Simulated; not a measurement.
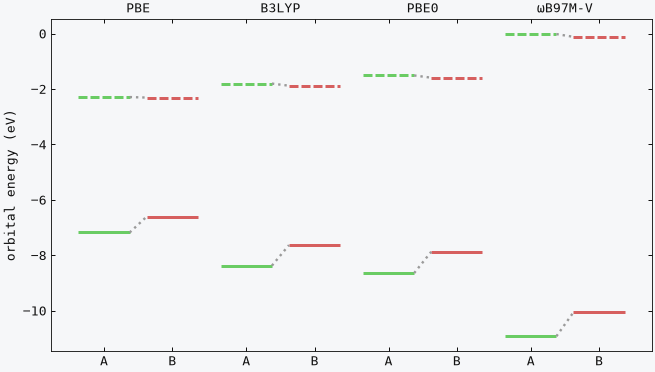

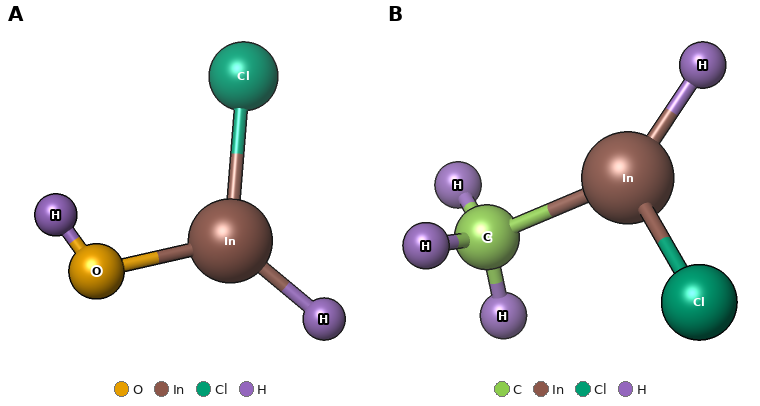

One change: A, InH₂OCl (SMILES [OH][InH][Cl]), becomes B, CH₄ClIn (SMILES [CH3][InH][Cl]). OH on In is replaced by CH₃. HOMO (solid) and LUMO (dashed) computed in def2-TZVPP at PBE0-D4/def2-TZVP geometries, both minima by their frequencies, gas phase.

> What does the change do to HOMO and LUMO?

PBE: the HOMO rises by 0.57 eV, the LUMO falls by 0.02 eV, and the separation goes from 4.89 to 4.30 eV. B3LYP: the HOMO rises by 0.74 eV, the LUMO falls by 0.08 eV, and the separation goes from 6.57 to 5.75 eV. PBE0: the HOMO rises by 0.77 eV, the LUMO falls by 0.08 eV, and the separation goes from 7.13 to 6.28 eV. ωB97M-V: the HOMO rises by 0.87 eV, the LUMO falls by 0.10 eV, and the separation goes from 10.91 to 9.94 eV.

> Do the functionals agree on the effect?

They agree on the direction for both levels; the HOMO shift lies between 0.57 and 0.87 eV and the LUMO shift between −0.10 and −0.02 eV, while the separations themselves differ by up to 6.0 eV between functionals.

Known limits of this run: core potentials past krypton; spin-orbit coupling is left out, and with In it can shift these values.
